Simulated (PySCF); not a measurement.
C$_{3}$H$_{9}$F$_{2}$PSi$_{2}$

Input file:

```
{"job": {"kind": "nmr", "xc": "PBE0", "basis": "pcSseg-1"}, "charge": 0, "multiplicity": 1}
F     -2.000954    -0.355282    -1.215859
C     -1.661469    -0.416565     0.130993
C     -1.381218     1.006848     0.601761
Si     0.132198     1.676666    -0.368334
Si     1.088965    -0.450024    -0.446403
F      1.273605    -0.995501    -1.967551
P      2.918500    -1.239320     0.598490
C     -0.455926    -1.335586     0.279134
H     -2.547170    -0.837344     0.628301
H     -1.185141     0.981187     1.673533
H     -2.275251     1.611243     0.452708
H     -0.286720     2.277710    -1.634543
H      0.802136     2.697923     0.447667
H      2.782121    -0.408278     1.698304
H      3.777249    -0.359798    -0.036048
H     -0.325172    -1.570051     1.335466
H     -0.662753    -2.271796    -0.239142
```

Command:

```sh
OMP_NUM_THREADS=1 python probes_run.py task.json out
```

Geometry: GFN2-xTB.

Theory: PySCF, PBE0/pcSseg-1, SCF density, gas phase, non-relativistic.

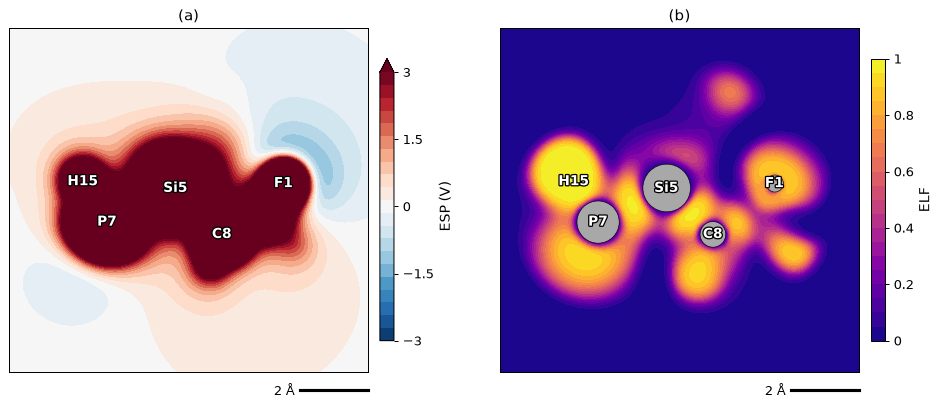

Figure 1. (a) electrostatic potential; (b) electron localisation function on the plane of atoms P7, Si5 and C8. Grey discs cover the atomic cores in the ELF map.

### Interpret the plot.

Atoms in the plane: F, Si, P, C and H.
C–Si (1.92 Å): the ELF peaks at about 0.95 between the atoms, as expected for localised, covalent bonding.
Si–P (2.25 Å): the ELF peaks at about 0.95 between the atoms, as expected for a covalent bond.
The ELF also peaks beside P7 and F1, away from the bonds: lone-pair regions.
In this plane, outside the dense part of the molecule, the potential is most negative (−1.2 V) near F1.

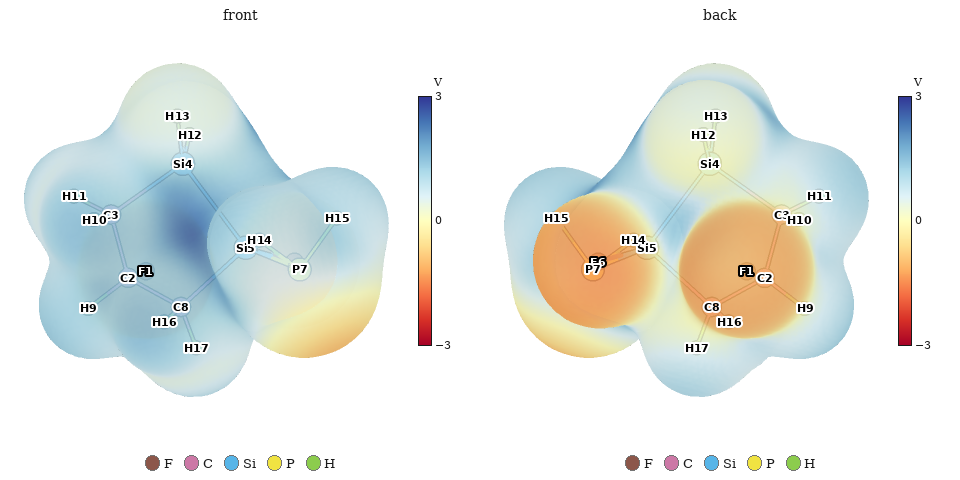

Figure 2. The electrostatic potential painted on the density surface at 0.004 e/bohr³, seen from the front and from behind; the colour scale runs from red (negative) to blue (positive).

### Where is the surface potential most negative and most positive?

The most negative region (about −1.4 V, or −32 kcal/mol for a unit charge) lies over F6, the most positive (about +2.3 V, or +53 kcal/mol for a unit charge) over Si5.

### What dipole moment does the calculation give?

Its dipole moment is 3.37 D.

Cost: the PBE0/pcSseg-1 NMR shielding run behind this (17 atoms in its input) took 46 s on one thread of Arm Neoverse V1, with a peak memory of 0.92 GiB. The host was shared, so the time is rough.
